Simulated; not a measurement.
# Nb2Cu: one candidate structure

Where does Nb2Cu go from the start given, AlB2 type (P6/mmm, No. 191)?

Program: an electronic-structure code. Level of theory: DFT PBE, scalar-relativistic, plane waves, PAW. These are calculated values, not measurements.

### Step 1. The structure to begin with

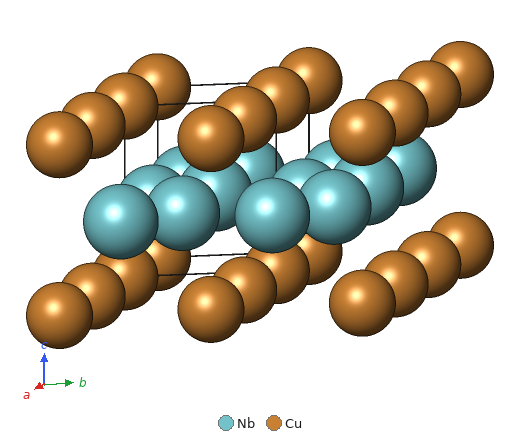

Start, viewed slightly off an axis; niobium teal, copper orange. 3×2×1 cells are drawn. Atoms on the faces are drawn again on the opposite ones.

As a file:

```
Nb Cu
1.0
     3.54705    0.00000    0.00000
    -1.77352    3.07183    0.00000
     0.00000    0.00000    3.82987
Nb Cu
2 1
Direct
  0.33333 0.66667 0.50000
  0.66667 0.33333 0.50000
  0.00000 0.00000 0.00000
```

### Step 2. Quick check of gap, pressure and forces

Input file input.yaml:

```yaml
crystal:
  lattice:
    - [3.547045593, 0.0, 0.0]
    - [-1.7735227965, 3.0718315919, 0.0]
    - [0.0, 0.0, 3.829866504]
  atoms:
    - { symbol: Nb, position: [0.3333333333, 0.6666666667, 0.5] }
    - { symbol: Nb, position: [0.6666666667, 0.3333333333, 0.5] }
    - { symbol: Cu, position: [0.0, 0.0, 0.0] }
basis:
  ecutwfc: 420
kpoints:
  mp_grid: { grid: [6, 6, 6] }
hamiltonian:
  xc: pbe
scf:
  occupations: { method: gaussian, width: 0.1 }
  lower_state_search: "off"
output:
  forces: true
  stress: true
  eigenvalues: true
```

Launch:

```console
$ dft run input.yaml --threads 1 --pin off --max-ram 2560MiB --backend cpu --events-out ev --progress --plain --runs-dir out
```

The log of the run, cut to the lines that bear on the results:

```text
[...]
SCF converged after 9 iterations
Free energy (F): -15721.473731 eV
[...]
E sigma→0 (E₀):  -15721.470205 eV
Entropy (-TS):   -0.007051 eV (-2.350 meV/atom)
Fermi energy:    20.448838 eV
[...]
--- Forces (eV/Å), atoms counted from 1 ---
  atom   1  Nb     0.00000000     0.00000000     0.00000000
  atom   2  Nb    -0.00000000    -0.00000000    -0.00000000
  atom   3  Cu    -0.00000000     0.00000000     0.00000000
[...]
--- Stress (GPa, compression-positive) ---
      130.622947       0.000000      -0.000000
        0.000000     130.622947      -0.000000
        0.000000      -0.000000       0.274213
  P = ⅓ Tr σ = 87.1734 GPa (871.734 kbar)
--- Band table (eV; the first three rows and the last of 28) ---
  k-point 0: bands = ["-92.3817", "-49.7624", "-49.7530", "-49.7530", "-35.6211", "-31.9505", "-13.5804", "-13.5804", "-10.9513", "-8.4427", "-7.6490", "-7.6490", "13.0897", "15.5989", "17.1408", "17.1408", "17.3307", "17.3307", "18.4509", "18.4509", "19.1252", "21.0417", "21.0417", [...]
[...]
```

Run time: 9.8 s. Hardware: 1 thread of Intel Xeon at 2.70GHz, shared host; peak memory 0.35 GiB.

From the probe: pressure 87.2 GPa, largest force 0.00 eV/Å, gap on this mesh none (metal). Stress or forces are large, so a loose relaxation on a coarse mesh comes first.

(Part 1 of 4 ends here.)
